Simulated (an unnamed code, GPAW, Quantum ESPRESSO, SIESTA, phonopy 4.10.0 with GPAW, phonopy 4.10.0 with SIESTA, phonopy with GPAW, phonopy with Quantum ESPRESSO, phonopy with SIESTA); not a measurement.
# CaZr3 (Pm-3m): zone-centre modes from displaced atoms, part 2 of 2

Wanted: relaxed cell and Γ modes of CaZr3 (Pm-3m), from more than one program.

Quantum ESPRESSO 7.5; DFT LDA, plane waves, GBRV ultrasoft pseudopotentials (first level; the others are named where they enter).

So far, highest optical zone-centre mode (no LO-TO term) (cm⁻¹): step 5 (force constants by phonopy, Quantum ESPRESSO LDA (own cell)) 210.

The structure was built from a prototype and need not be the compound's stable phase.

## Step 7: Force constants by phonopy, GPAW LDA

Level of this step: DFT LDA, scalar-relativistic, plane waves, GPAW PAW setups (phonopy 4.10.0 with GPAW).

Contents of phonons.py:

```python
import numpy as np
import phonopy

ph = phonopy.load('phonopy_disp.yaml', produce_fc=False, is_nac=False)
f = np.load('forces.npy')
ph.forces = f - f.mean(axis=1, keepdims=True)
ph.produce_force_constants()
ph.symmetrize_force_constants()
ph.run_qpoints([[0, 0, 0]])
print('THz', np.round(ph.qpoints.frequencies[0], 3))
ph.set_irreps([0, 0, 0], degeneracy_tolerance=0.05)
ph.show_irreps()
```

The run is started by

```bash
$ python phonons.py
```

Output:

```text
THz [-0.     0.     0.     2.831  2.831  2.831  4.37   4.37   4.37   6.353
  6.353  6.353]

-------------------------------
  Irreducible representations
-------------------------------
q-point: [0. 0. 0.]
Point group: m-3m
Point group at q-point: m-3m

Original rotation matrices:

     1         2         3         4         5         6
 --------  --------  --------  --------  --------  --------
  1  0  0  -1  0  0   0 -1  0   0  1  0  -1  0  0   1  0  0
  0  1  0   0 -1  0   1  0  0  -1  0  0   0 -1  0   0  1  0
  0  0  1   0  0 -1   0  0  1   0  0 -1   0  0  1   0  0 -1

     7         8         9        10        11        12
 --------  --------  --------  --------  --------  --------
  0  1  0   0 -1  0   1  0  0  -1  0  0   0 -1  0   0  1  0
 -1  0  0   1  0  0   0 -1  0   0  1  0  -1  0  0   1  0  0
  0  0  1   0  0 -1   0  0 -1   0  0  1   0  0 -1   0  0  1

    13        14        15        16        17        18
 --------  --------  --------  --------  --------  --------
 -1  0  0   1  0  0   0  1  0   0 -1  0   0  0  1   0  0 -1
  0  1  0   0 -1  0   1  0  0  -1  0  0   1  0  0  -1  0  0
  0  0 -1   0  0  1   0  0 -1   0  0  1   0  1  0   0 -1  0

    19        20        21        22        23        24
 --------  --------  --------  --------  --------  --------
  0  0  1   0  0 -1   0  0  1   0  0 -1   0  0  1   0  0 -1
  0 -1  0   0  1  0  -1  0  0   1  0  0   0  1  0   0 -1  0
  1  0  0  -1  0  0   0 -1  0   0  1  0  -1  0  0   1  0  0

    25        26        27        28        29        30
 --------  --------  --------  --------  --------  --------
  0  0 -1   0  0  1   0  0 -1   0  0  1   0  0 -1   0  0  1
  1  0  0  -1  0  0   0 -1  0   0  1  0  -1  0  0   1  0  0
  0 -1  0   0  1  0  -1  0  0   1  0  0   0  1  0   0 -1  0

    31        32        33        34        35        36
 --------  --------  --------  --------  --------  --------
  0  0 -1   0  0  1   0  1  0   0 -1  0   1  0  0  -1  0  0
[...]
37        38        39        40        41        42
 --------  --------  --------  --------  --------  --------
[...]
43        44        45        46        47        48
 --------  --------  --------  --------  --------  --------
[...]
Transformation matrix:

 1.000  0.000  0.000
 0.000  1.000  0.000
 0.000  0.000  1.000

Rotation matrices after transformation matrix:

     E         i        C4        S4       C4^2       sgh
 --------  --------  --------  --------  --------  --------
[...]
C4        S4       C4^2       sgh       C2        sgd
 --------  --------  --------  --------  --------  --------
[...]
C4^2       sgh       C2        sgd       C3        S6
 --------  --------  --------  --------  --------  --------
[...]
C2        sgd       C3        S6        C4        S4
 --------  --------  --------  --------  --------  --------
[...]
C3        S6        C2        sgd       C3        S6
 --------  --------  --------  --------  --------  --------
[...]
C4        S4        C3        S6        C4        S4
 --------  --------  --------  --------  --------  --------
[...]
0  1  0   0 -1  0   0  0  1   0  0 -1   0  0  1   0  0 -1
  1  0  0  -1  0  0   1  0  0  -1  0  0   0 -1  0   0  1  0

    C3        S6        C2        sgd       C3        S6
 --------  --------  --------  --------  --------  --------
  0 -1  0   0  1  0  -1  0  0   1  0  0   0 -1  0   0  1  0
  0  0  1   0  0 -1   0  0  1   0  0 -1   0  0 -1   0  0  1
 -1  0  0   1  0  0   0  1  0   0 -1  0   1  0  0  -1  0  0

    C2        sgd       C3        S6        C4        S4
 --------  --------  --------  --------  --------  --------
 -1  0  0   1  0  0   0  1  0   0 -1  0   1  0  0  -1  0  0
  0  0 -1   0  0  1   0  0 -1   0  0  1   0  0 -1   0  0  1
  0 -1  0   0  1  0  -1  0  0   1  0  0   0  1  0   0 -1  0

Character table:

  1 (  -0.000): T1u
    ( 3,   0.0) ( 3, 180.0) ( 1,   0.0) ( 1, 180.0) ( 1, 180.0) ( 1,   0.0)
    ( 1,   0.0) ( 1, 180.0) ( 1, 180.0) ( 1,   0.0) ( 1, 180.0) ( 1,   0.0)
    ( 1, 180.0) ( 1,   0.0) ( 1, 180.0) ( 1,   0.0) ( 0,   0.0) ( 0,   0.0)
    ( 1, 180.0) ( 1,   0.0) ( 0,   0.0) ( 0,   0.0) ( 1,   0.0) ( 1, 180.0)
    ( 0,   0.0) ( 0,   0.0) ( 1, 180.0) ( 1,   0.0) ( 0,   0.0) ( 0,   0.0)
    ( 1,   0.0) ( 1, 180.0) ( 0,   0.0) ( 0,   0.0) ( 1,   0.0) ( 1, 180.0)
    ( 0,   0.0) ( 0,   0.0) ( 1, 180.0) ( 1,   0.0) ( 0,   0.0) ( 0,   0.0)
    ( 1, 180.0) ( 1,   0.0) ( 0,   0.0) ( 0,   0.0) ( 1,   0.0) ( 1, 180.0)

  4 (   2.831): T1u
    ( 3,   0.0) ( 3, 180.0) ( 1,   0.0) ( 1, 180.0) ( 1, 180.0) ( 1,   0.0)
    ( 1,   0.0) ( 1, 180.0) ( 1, 180.0) ( 1,   0.0) ( 1, 180.0) ( 1,   0.0)
    ( 1, 180.0) ( 1,   0.0) ( 1, 180.0) ( 1,   0.0) ( 0,   0.0) ( 0,   0.0)
    ( 1, 180.0) ( 1,   0.0) ( 0,   0.0) ( 0,   0.0) ( 1,   0.0) ( 1, 180.0)
    ( 0,   0.0) ( 0,   0.0) ( 1, 180.0) ( 1,   0.0) ( 0,   0.0) ( 0,   0.0)
    ( 1,   0.0) ( 1, 180.0) ( 0,   0.0) ( 0,   0.0) ( 1,   0.0) ( 1, 180.0)
    ( 0,   0.0) ( 0,   0.0) ( 1, 180.0) ( 1,   0.0) ( 0,   0.0) ( 0,   0.0)
    ( 1, 180.0) ( 1,   0.0) ( 0,   0.0) ( 0,   0.0) ( 1,   0.0) ( 1, 180.0)

  7 (   4.370): T2u
[...]
10 (   6.353): T1u
    ( 3,   0.0) ( 3, 180.0) ( 1,   0.0) ( 1, 180.0) ( 1, 180.0) ( 1,   0.0)
    ( 1,   0.0) ( 1, 180.0) ( 1, 180.0) ( 1,   0.0) ( 1, 180.0) ( 1,   0.0)
    ( 1, 180.0) ( 1,   0.0) ( 1, 180.0) ( 1,   0.0) ( 0,   0.0) ( 0,   0.0)
    ( 1, 180.0) ( 1,   0.0) ( 0,   0.0) ( 0,   0.0) ( 1,   0.0) ( 1, 180.0)
    ( 0,   0.0) ( 0,   0.0) ( 1, 180.0) ( 1,   0.0) ( 0,   0.0) ( 0,   0.0)
    ( 1,   0.0) ( 1, 180.0) ( 0,   0.0) ( 0,   0.0) ( 1,   0.0) ( 1, 180.0)
    ( 0,   0.0) ( 0,   0.0) ( 1, 180.0) ( 1,   0.0) ( 0,   0.0) ( 0,   0.0)
    ( 1, 180.0) ( 1,   0.0) ( 0,   0.0) ( 0,   0.0) ( 1,   0.0) ( 1, 180.0)
```

Numbers from this step:

| Property | Result |
| --- | --- |
| highest optical zone-centre mode (no LO-TO term) | 211.9 cm⁻¹ |
| lowest optical zone-centre mode | 94.43 cm⁻¹ |

No LO-TO term; unit eigenvectors of the mass-weighted matrix. The modes at Γ (shares of kinetic energy by element, %):

| mode | frequency (cm⁻¹) | symmetry | Ca % | Zr % |
| --- | --- | --- | --- | --- |
| 1 | 0.0 | T1u | 13 | 87 |
| 2 | 0.0 | T1u | 13 | 87 |
| 3 | 0.0 | T1u | 13 | 87 |
| 4 | 94.4 | T1u | 2 | 98 |
| 5 | 94.4 | T1u | 2 | 98 |
| 6 | 94.4 | T1u | 2 | 98 |
| 7 | 145.8 | T2u | 0 | 100 |
| 8 | 145.8 | T2u | 0 | 100 |
| 9 | 145.8 | T2u | 0 | 100 |
| 10 | 211.9 | T1u | 85 | 15 |
| 11 | 211.9 | T1u | 85 | 15 |
| 12 | 211.9 | T1u | 85 | 15 |

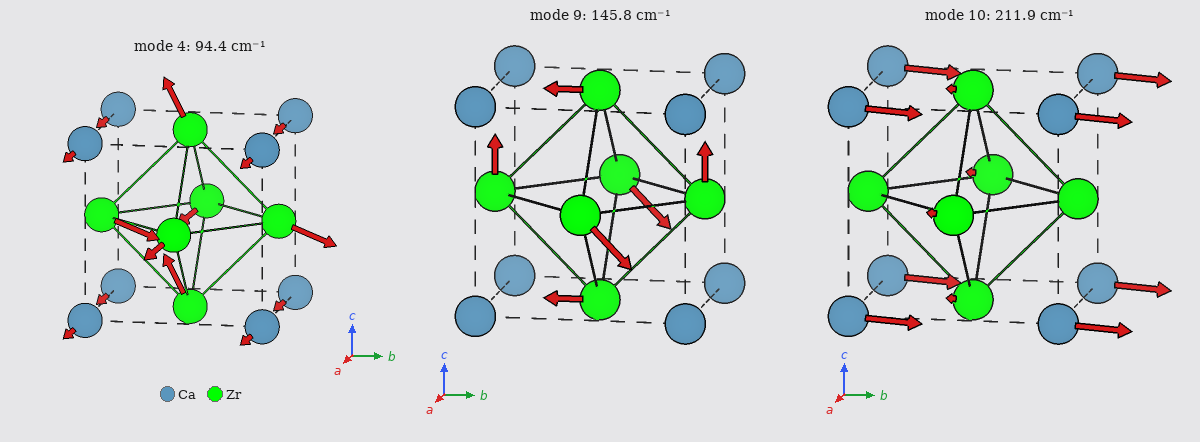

Displacement patterns of modes 4, 9 and 10 at Γ; arrows are exaggerated. Some periodic images of atoms are drawn too.

The highest optical mode goes from 210.4 cm⁻¹ in the first level to 211.9 cm⁻¹ in the same cell.

## Step 8: Side by side: Quantum ESPRESSO LDA GBRV ultrasoft 40 (own cell) and GPAW LDA 500

Modes are matched by rank at each shared wavevector, so modes of unlike symmetry can be paired where their order differs.

Numbers from this step:

```yaml
root_mean_square_difference: 1.65 cm⁻¹
largest_difference: 2.37 cm⁻¹
```

Mode numbers are those of the first run; the acoustic modes at Γ are left out. Frequencies side by side, by row:

| q (reciprocal lattice) | mode | Quantum ESPRESSO LDA GBRV ultrasoft 40 (own cell) (cm⁻¹) | GPAW LDA 500 (cm⁻¹) |
| --- | --- | --- | --- |
| 0 0 0 | 4 | 96.8 | 94.43 |
| 0 0 0 | 5 | 96.8 | 94.43 |
| 0 0 0 | 6 | 96.8 | 94.43 |
| 0 0 0 | 7 | 145.2 | 145.8 |
| 0 0 0 | 8 | 145.2 | 145.8 |
| 0 0 0 | 9 | 145.2 | 145.8 |
| 0 0 0 | 10 | 210.4 | 211.9 |
| 0 0 0 | 11 | 210.4 | 211.9 |
| 0 0 0 | 12 | 210.4 | 211.9 |

The largest difference on the solved modes is 2.4 cm⁻¹, 1.1 % of the first level's highest frequency.

## Step 9: Forces on displaced atoms, SIESTA LDA SZP

Strictly confined atomic orbitals (SZP) keep the basis small; forces then carry an error of the basis and a ripple from the real-space grid.

This step: DFT LDA, numerical atomic orbitals (SZP), PseudoDojo norm-conserving pseudopotentials converted to PSML (SIESTA 5.4.2).

Contents of forces.py:

```python
import os
import numpy as np
from ase.io import read, write
from ase.units import Rydberg
from ase.calculators.siesta import Siesta
from ase.calculators.siesta.parameters import Species
from glob import glob

def calculator(label):
    return Siesta(label='siesta', directory=label, command='mpirun -n 4 siesta < PREFIX.fdf > PREFIX.out', xc='PW92', basis_set='SZP',
                  energy_shift=0.01 * Rydberg, mesh_cutoff=800 * Rydberg, spin='non-polarized', pseudo_path=os.path.abspath('pseudo'), symlink_pseudos=True,
                  species=[Species(symbol=e, basis_set='SZP', pseudopotential=e + '.psml') for e in ['Ca', 'Zr']],
                  fdf_arguments={'kgrid.MonkhorstPack': ['10 0 0 0.0', '0 10 0 0.0', '0 0 10 0.0'], 'SCF.DM.Tolerance': 1e-6, 'MaxSCFIterations': 200, 'SCF.MustConverge': True,
                                 'ElectronicTemperature': '0.1 eV', 'SCF.Mixer.Weight': 0.2, 'SCF.Mixer.History': 8, 'Diag.ParallelOverK': True,
                                 'Grid.CellSampling': ['0.5 0.5 0.0', '0.5 0.0 0.5', '0.0 0.5 0.5']})

forces = []
for name in sorted(glob('POSCAR-*')):
    atoms = read(name, format='vasp')
    atoms.calc = calculator(name.replace('POSCAR', 'disp'))
    forces.append(atoms.get_forces())
    print(name, 'energy', round(atoms.get_potential_energy(), 6), 'eV  largest force', round(float(abs(forces[-1]).max()), 5), 'eV/A', flush=True)
np.save('forces.npy', np.array(forces))
```

Contents of POSCAR:

```
Ca Zr
 1.0000000000000000
     4.5266998999999970    0.0000000000000000    0.0000000000000000
     0.0000000000000000    4.5266998999999970    0.0000000000000000
     0.0000000000000000    0.0000000000000000    4.5266998999999970
 Ca  Zr 
   1   3
Direct
  0.0000000000000000  0.0000000000000000  0.0000000000000000
  0.0000000000000000  0.5000000000000000  0.5000000000000000
  0.5000000000000000  0.0000000000000000  0.5000000000000000
  0.5000000000000000  0.5000000000000000  0.0000000000000000
```

Contents of displace.py:

```python
import phonopy
from phonopy.interface.calculator import read_crystal_structure, write_supercells_with_displacements

cell, info = read_crystal_structure('POSCAR', interface_mode='vasp')
ph = phonopy.Phonopy(cell, supercell_matrix=[1, 1, 1], primitive_matrix='P')
ph.generate_displacements(distance=0.02)
write_supercells_with_displacements('vasp', ph.supercell, ph.supercells_with_displacements)
ph.save('phonopy_disp.yaml')
print(len(ph.supercells_with_displacements), 'displaced supercells of', len(ph.supercell), 'atoms')
```

The run is started by

```bash
$ python displace.py
$ python forces.py
```

Output:

```text
POSCAR-001 energy -5183.411383 eV  largest force 0.18899 eV/A
POSCAR-002 energy -5183.412277 eV  largest force 0.10999 eV/A
```

Worked out from the results:

```yaml
net_force_left_over_by_displaced_cell: 9.00e-5, 1.00e-5 eV/Å
```

The largest force components lie between 0.11 and 0.19 eV/Å.

## Step 10: Force constants by phonopy, SIESTA LDA SZP

phonons.py is that of step 7.

The run is started by

```bash
$ python phonons.py
```

Output:

```text
THz [-0.     0.     0.     2.844  2.844  2.844  5.252  5.252  5.252  8.329
  8.329  8.329]

-------------------------------
  Irreducible representations
-------------------------------
q-point: [0. 0. 0.]
Point group: m-3m
Point group at q-point: m-3m

Original rotation matrices:

     1         2         3         4         5         6
 --------  --------  --------  --------  --------  --------
  1  0  0  -1  0  0   0 -1  0   0  1  0  -1  0  0   1  0  0
  0  1  0   0 -1  0   1  0  0  -1  0  0   0 -1  0   0  1  0
  0  0  1   0  0 -1   0  0  1   0  0 -1   0  0  1   0  0 -1

     7         8         9        10        11        12
 --------  --------  --------  --------  --------  --------
[...]
13        14        15        16        17        18
 --------  --------  --------  --------  --------  --------
[...]
37        38        39        40        41        42
[...]
43        44        45        46        47        48
[...]
Transformation matrix:

 1.000  0.000  0.000
 0.000  1.000  0.000
 0.000  0.000  1.000
[...]
C4^2       sgh       C2        sgd       C3        S6
[...]
C2        sgd       C3        S6        C4        S4
[...]
C3        S6        C2        sgd       C3        S6
[...]
C4        S4        C3        S6        C4        S4
[...]
C3        S6        C2        sgd       C3        S6
 --------  --------  --------  --------  --------  --------
[...]
C2        sgd       C3        S6        C4        S4
 --------  --------  --------  --------  --------  --------
[...]
0  0 -1   0  0  1   0  0 -1   0  0  1   0  0 -1   0  0  1
  0 -1  0   0  1  0  -1  0  0   1  0  0   0  1  0   0 -1  0

Character table:

  1 (  -0.000): T1u
    ( 3,   0.0) ( 3, 180.0) ( 1,   0.0) ( 1, 180.0) ( 1, 180.0) ( 1,   0.0)
    ( 1,   0.0) ( 1, 180.0) ( 1, 180.0) ( 1,   0.0) ( 1, 180.0) ( 1,   0.0)
    ( 1, 180.0) ( 1,   0.0) ( 1, 180.0) ( 1,   0.0) ( 0,   0.0) ( 0,   0.0)
[...]
4 (   2.844): T1u
[...]
7 (   5.252): T2u
[...]
10 (   8.329): T1u
[...]
( 0,   0.0) ( 0,   0.0) ( 1, 180.0) ( 1,   0.0) ( 0,   0.0) ( 0,   0.0)
    ( 1, 180.0) ( 1,   0.0) ( 0,   0.0) ( 0,   0.0) ( 1,   0.0) ( 1, 180.0)
```

Numbers from this step:

```
highest optical zone-centre mode (no LO-TO term) : 277.8 cm⁻¹
lowest optical zone-centre mode                  : 94.85 cm⁻¹
```

No LO-TO term; unit eigenvectors of the mass-weighted matrix. Modes at Γ, with each element's share of the kinetic energy:

| mode | frequency (cm⁻¹) | symmetry | Ca % | Zr % |
| --- | --- | --- | --- | --- |
| 1 | 0.0 | T1u | 13 | 87 |
| 2 | 0.0 | T1u | 13 | 87 |
| 3 | 0.0 | T1u | 13 | 87 |
| 4 | 94.8 | T1u | 5 | 95 |
| 5 | 94.8 | T1u | 5 | 95 |
| 6 | 94.8 | T1u | 5 | 95 |
| 7 | 175.2 | T2u | 0 | 100 |
| 8 | 175.2 | T2u | 0 | 100 |
| 9 | 175.2 | T2u | 0 | 100 |
| 10 | 277.8 | T1u | 83 | 17 |
| 11 | 277.8 | T1u | 83 | 17 |
| 12 | 277.8 | T1u | 83 | 17 |

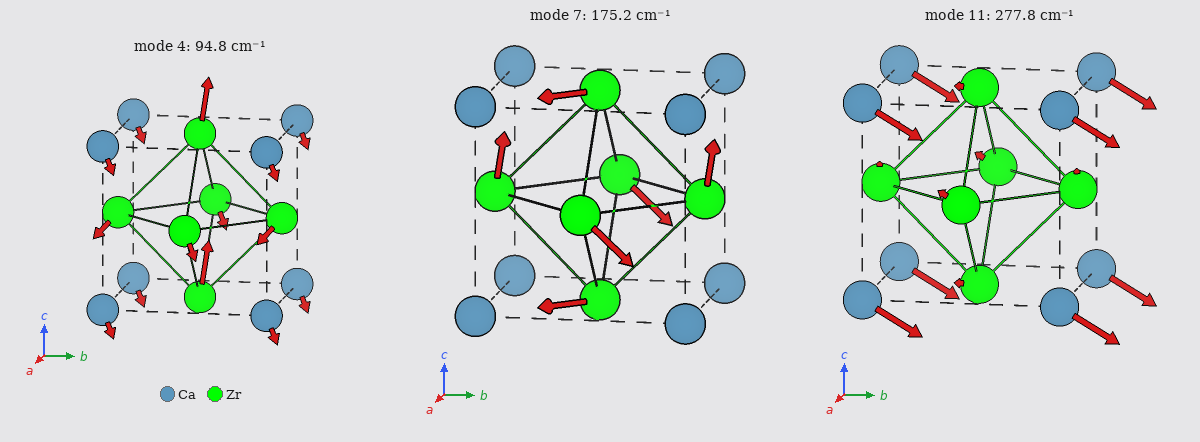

Displacement patterns of modes 4, 7 and 11 at Γ; arrows are exaggerated. Some periodic images of atoms are drawn too.

The highest optical mode goes from 210 cm⁻¹ in the first level to 278 cm⁻¹ in the same cell.

## Step 11: The two compared: Quantum ESPRESSO LDA GBRV ultrasoft 40 (own cell) and SIESTA LDA SZP

Numbers from this step:

```
root-mean-square difference : 42.62 cm⁻¹
largest difference          : 67.41 cm⁻¹
```

Optical modes, paired by symmetry label. Frequencies side by side, by row:

| q (reciprocal lattice) | mode | Quantum ESPRESSO LDA GBRV ultrasoft 40 (own cell) (cm⁻¹) | SIESTA LDA SZP (cm⁻¹) |
| --- | --- | --- | --- |
| 0 0 0 | 4 | 96.8 | 94.85 |
| 0 0 0 | 5 | 96.8 | 94.85 |
| 0 0 0 | 6 | 96.8 | 94.85 |
| 0 0 0 | 7 | 145.2 | 175.2 |
| 0 0 0 | 8 | 145.2 | 175.2 |
| 0 0 0 | 9 | 145.2 | 175.2 |
| 0 0 0 | 10 | 210.4 | 277.8 |
| 0 0 0 | 11 | 210.4 | 277.8 |
| 0 0 0 | 12 | 210.4 | 277.8 |

The largest difference on the solved modes is 67.4 cm⁻¹, 32 % of the first level's highest frequency, on a mode that goes from 210 to 278 cm⁻¹. With one functional a miss of this size is no scatter between programs: it points to the atomic-orbital basis or the pseudopotentials of the second run.

## Step 12: All levels side by side

Results are set side by side.

Optical modes at the zone centre, no LO-TO term. Levels:

| level | volume (Å³/atom) | highest (cm⁻¹) | median (cm⁻¹) | lowest optical (cm⁻¹) | imaginary modes |
| --- | --- | --- | --- | --- | --- |
| Quantum ESPRESSO LDA GBRV ultrasoft 40 (own cell) | 23.19 | 210.4 | 145.2 | 96.8 | 0 |
| GPAW LDA 500 | 23.19 | 211.9 | 145.8 | 94.4 | 0 |
| SIESTA LDA SZP | 23.19 | 277.8 | 175.2 | 94.8 | 0 |

The highest mode spans 210.4 to 277.8 cm⁻¹ over the rows.

## Step 13: Results

- space group after relaxation: Pm-3m
- highest and lowest optical mode, Quantum ESPRESSO LDA GBRV ultrasoft 40 (own cell): 210 and 97 cm⁻¹
- highest and lowest optical mode, GPAW LDA 500: 212 and 94 cm⁻¹
- highest and lowest optical mode, SIESTA LDA SZP: 278 and 95 cm⁻¹
- highest optical zone-centre mode (no LO-TO term) (first level): 210.4 cm⁻¹

What this shows: With Quantum ESPRESSO LDA the optical modes of CaZr3 at the zone centre run from 97 to 210 cm⁻¹, so it is stable at Γ. In the first level's cell, GPAW LDA 500 misses Quantum ESPRESSO LDA GBRV ultrasoft 40 by 0.78 %, and SIESTA LDA SZP, the farthest, misses it by 20 % of its highest frequency (root mean square). GPAW LDA 500 and SIESTA LDA SZP stand 20 % apart by the same measure. Where modes are paired by rank, a crossing of modes can hide larger changes than these shares show. No row of the table has an imaginary mode at the zone centre; other wavevectors were not solved. These are harmonic frequencies at zero temperature: anharmonic shifts and linewidths and thermal expansion are left out. In a metal the frequencies hang on the k mesh and the smearing, most of all near Kohn anomalies. The unnamed code's run uses PAW files made for PBE under another functional. The structure is a hypothetical one, built on a prototype. The electrons are smeared by 0.1 eV in the forces, which acts like an electron temperature; in a metal or semimetal, modes can move by several per cent with it and with the k mesh.

[Host names and launcher messages were left out of these logs when they were recorded.]

[Logs are printed without paths, hosts, clocks, repeated set-up lines and the standing remarks that a program may print on its own settings, such as how far it seeks lower states.]

[Hosts, paths, dates, database ids (printed as entryN), source tags and the programs' standing remarks are cut or masked in the printed files.]
